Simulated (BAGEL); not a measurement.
# C4H3F (SMILES FC=C1C=C1): RI-MP2/6-31G(d) (density fitting with qzvpp-jkfit, spherical functions)

What is the energy change on altering one bond length of C4H3F at RI-MP2/6-31G* (density fitting with qzvpp-jkfit, spherical functions)? 

The calculation is run with BAGEL 1.2.2.

1 further run of the same task is left out (set aside as unsound or not needed).

### 1 The structure to begin with

C4H3F has 8 atoms, charge 0, and is taken as a singlet. SMILES: `FC=C1C=C1`. The shape is that of a GFN2-xTB optimisation.

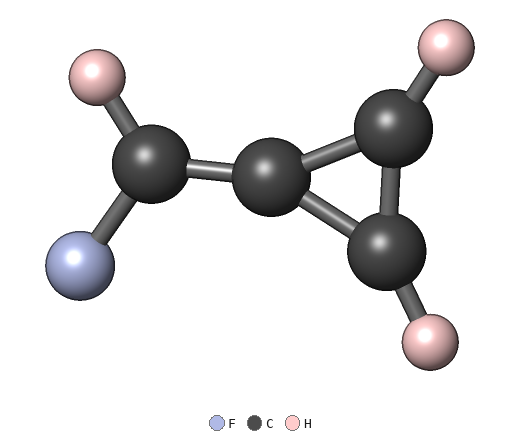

Viewed from a chosen angle; fluorine light blue, carbon dark grey, hydrogen pink.

### 2 A single-point energy at RI-MP2/6-31G(d) (density fitting with qzvpp-jkfit, spherical functions)

Input file input.json:

```json
{ "bagel": [

{
  "title": "molecule",
  "basis": "6-31gs.json",
  "df_basis": "qzvpp-jkfit",
  "angstrom": "true",
  "geometry": [
    { "atom": "F", "xyz": [      -1.149720,       1.069900,       1.833800 ] },
    { "atom": "C", "xyz": [      -0.142360,       1.087190,       0.911680 ] },
    { "atom": "C", "xyz": [       0.014090,       0.106820,       0.063210 ] },
    { "atom": "C", "xyz": [       0.691620,      -0.551450,      -1.037450 ] },
    { "atom": "C", "xyz": [      -0.348830,      -1.175830,      -0.519340 ] },
    { "atom": "H", "xyz": [       0.461380,       1.975730,       0.988570 ] },
    { "atom": "H", "xyz": [       1.485380,      -0.506950,      -1.741700 ] },
    { "atom": "H", "xyz": [      -1.011570,      -2.005410,      -0.498770 ] }
  ]
},

{
  "title": "hf"
},

{
  "title": "mp2",
  "ncore": 5
}

]}
```

The basis set 6-31G* is read from a file made from the Basis Set Exchange's data (not shown).

On the command line:

```sh
BAGEL_NUM_THREADS=1 BAGEL input.json > input.out
```

Standard output:

```text
* using 1 threads per process

  ===============================================================
  ===============================================================

  *** Geometry ***

  { "atom" : "F", "xyz" : [     -2.172656,      2.021818,      3.465380 ] },
  { "atom" : "C", "xyz" : [     -0.269021,      2.054491,      1.722826 ] },
  { "atom" : "C", "xyz" : [      0.026626,      0.201861,      0.119450 ] },
  { "atom" : "C", "xyz" : [      1.306972,     -1.042089,     -1.960496 ] },
  { "atom" : "C", "xyz" : [     -0.659193,     -2.221997,     -0.981410 ] },
  { "atom" : "H", "xyz" : [      0.871882,      3.733589,      1.868127 ] },
  { "atom" : "H", "xyz" : [      2.806961,     -0.957997,     -3.291336 ] },
  { "atom" : "H", "xyz" : [     -1.911590,     -3.789676,     -0.942539 ] },

  Number of auxiliary basis functions:      431

  Since a DF basis is specified, we compute 2- and 3-index integrals:
    o Being stored without compression. Storage requirement is 0.020 GB

  Number of basis functions:       76
  Number of electrons      :       36

    * METHOD: MOLECULE                             0.16

  *** RHF ***

  === Nuclear Repulsion ===
   143.2477396210

      * DIIS with orbital gradients will be used.

  === RHF iteration (6-31gs.json) ===
      0       -252.36846920          0.01678195           0.05
      1       -252.48038279          0.00797507           0.04
      2       -252.50513266          0.00211302           0.04
      3       -252.50723088          0.00044278           0.04
      4       -252.50731309          0.00010984           0.04
      5       -252.50732060          0.00003384           0.04
      6       -252.50732143          0.00001482           0.04
      7       -252.50732159          0.00000382           0.04
      8       -252.50732160          0.00000216           0.04
      9       -252.50732160          0.00000072           0.04
     10       -252.50732160          0.00000039           0.04
     11       -252.50732160          0.00000017           0.04
     12       -252.50732160          0.00000006           0.04
     13       -252.50732160          0.00000002           0.04
     14       -252.50732160          0.00000001           0.05
    * SCF iteration converged.

    * Permanent dipole moment:
           (   -0.623394,     0.658618,     1.050337) a.u.

    * METHOD: HF                                   0.77

  *** RHF ***

  === Nuclear Repulsion ===
   143.2477396210

      * DIIS with orbital gradients will be used.

  === RHF iteration (6-31gs.json) ===
      0       -252.50732160          0.00000000           0.04
    * SCF iteration converged.

    * Permanent dipole moment:
           (   -0.623394,     0.658618,     1.050337) a.u.

  === DF-MP2 calculation ===

    * freezing 5 orbitals
    * 3-index integral transformation done
    * assembly done

      MP2 correlation energy:   -0.6595175809      0.03

      MP2 total energy:       -253.1668391826

    * METHOD: MP2                                  0.13

  ===============================================================
```

Wall time 1.2 s (1 thread of Arm Neoverse V2, shared host); peak memory 0.094 GiB.

### 3 The distorted shape at the same level

Input file mp2.json:

```json
{ "bagel": [

{
  "title": "molecule",
  "basis": "6-31gs.json",
  "df_basis": "qzvpp-jkfit",
  "angstrom": true,
  "geometry": [
    { "atom": "F", "xyz": [      -1.874215,       0.003642,       1.741531 ] },
    { "atom": "C", "xyz": [      -0.866855,       0.020932,       0.819411 ] },
    { "atom": "C", "xyz": [      -0.710405,      -0.959438,      -0.029059 ] },
    { "atom": "C", "xyz": [      -0.032875,      -1.617708,      -1.129719 ] },
    { "atom": "C", "xyz": [      -1.073325,      -2.242088,      -0.611609 ] },
    { "atom": "H", "xyz": [       0.461380,       1.975730,       0.988570 ] },
    { "atom": "H", "xyz": [       0.760885,      -1.573208,      -1.833969 ] },
    { "atom": "H", "xyz": [      -1.736065,      -3.071668,      -0.591039 ] }
  ]
},

{
  "title": "hf"
},

{
  "title": "mp2",
  "ncore": 5
}

]}
```

The basis set 6-31G* is read from a file made from the Basis Set Exchange's data (not shown).

On the command line:

```sh
BAGEL_NUM_THREADS=1 BAGEL mp2.json > mp2.out
```

Standard output:

```text
* using 1 threads per process

  ===============================================================
  ===============================================================

  *** Geometry ***

  { "atom" : "F", "xyz" : [     -3.541753,      0.006882,      3.291017 ] },
  { "atom" : "C", "xyz" : [     -1.638119,      0.039556,      1.548462 ] },
  { "atom" : "C", "xyz" : [     -1.342471,     -1.813075,     -0.054914 ] },
  { "atom" : "C", "xyz" : [     -0.062125,     -3.057025,     -2.134860 ] },
  { "atom" : "C", "xyz" : [     -2.028290,     -4.236932,     -1.155774 ] },
  { "atom" : "H", "xyz" : [      0.871882,      3.733589,      1.868127 ] },
  { "atom" : "H", "xyz" : [      1.437864,     -2.972932,     -3.465699 ] },
  { "atom" : "H", "xyz" : [     -3.280687,     -5.804611,     -1.116902 ] },

  Number of auxiliary basis functions:      431

  Since a DF basis is specified, we compute 2- and 3-index integrals:
    o Being stored without compression. Storage requirement is 0.020 GB

  Number of basis functions:       76
  Number of electrons      :       36

    * METHOD: MOLECULE                             0.16

  *** RHF ***

  === Nuclear Repulsion ===
   139.7889358987

      * DIIS with orbital gradients will be used.

  === RHF iteration (6-31gs.json) ===
      0       -252.09668138          0.01750067           0.04
      1       -252.22488442          0.01048748           0.04
      2       -252.27446010          0.00235968           0.04
      3       -252.27824051          0.00089111           0.05
      4       -252.27866756          0.00033137           0.04
      5       -252.27876914          0.00011986           0.04
      6       -252.27878128          0.00007110           0.04
      7       -252.27878537          0.00001566           0.04
      8       -252.27878556          0.00000602           0.05
      9       -252.27878559          0.00000234           0.04
     10       -252.27878559          0.00000127           0.04
     11       -252.27878559          0.00000044           0.04
     12       -252.27878559          0.00000016           0.04
     13       -252.27878559          0.00000009           0.04
     14       -252.27878559          0.00000003           0.04
     15       -252.27878559          0.00000001           0.04
     16       -252.27878559          0.00000001           0.04
    * SCF iteration converged.

    * Permanent dipole moment:
           (   -0.295436,     1.277986,     1.190329) a.u.

    * METHOD: HF                                   0.87

  *** RHF ***

  === Nuclear Repulsion ===
   139.7889358987

      * DIIS with orbital gradients will be used.

  === RHF iteration (6-31gs.json) ===
      0       -252.27878559          0.00000000           0.04
    * SCF iteration converged.

    * Permanent dipole moment:
           (   -0.295435,     1.277986,     1.190329) a.u.

  === DF-MP2 calculation ===

    * freezing 5 orbitals
    * 3-index integral transformation done
    * assembly done

      MP2 correlation energy:   -0.7020022086      0.04

      MP2 total energy:       -252.9807877996

    * METHOD: MP2                                  0.14

  ===============================================================
```

Run time: 1.3 s. Hardware: 1 thread of Arm Neoverse V2, shared host; peak memory 0.094 GiB.

### 4 Summary of results

At RI-MP2/6-31G* (density fitting with qzvpp-jkfit, spherical functions), 5 core orbitals frozen:

```
                                                         quantity          value
                                        first shape: total energy  -253.16684 Eh
         first shape: correlation energy (5 core orbitals frozen)     -659.5 mEh
                                    distorted shape: total energy  -252.98079 Eh
     distorted shape: correlation energy (5 core orbitals frozen)     -702.0 mEh
energy change with the C2–H6 bond stretched from 1.077 to 2.369 Å       5.063 eV
```

What this shows: One bond (distorted shape) is far stretched, which a spin-restricted single reference describes badly; perturbation theory on it can break down and give far too much correlation. With the C2–H6 bond stretched from 1.077 to 2.369 Å the energy rises by 5.06 eV (117 kcal/mol). The first shape isn't relaxed at this level, so the change isn't measured from a minimum. A restricted reference can't describe the breaking bond well at this length.
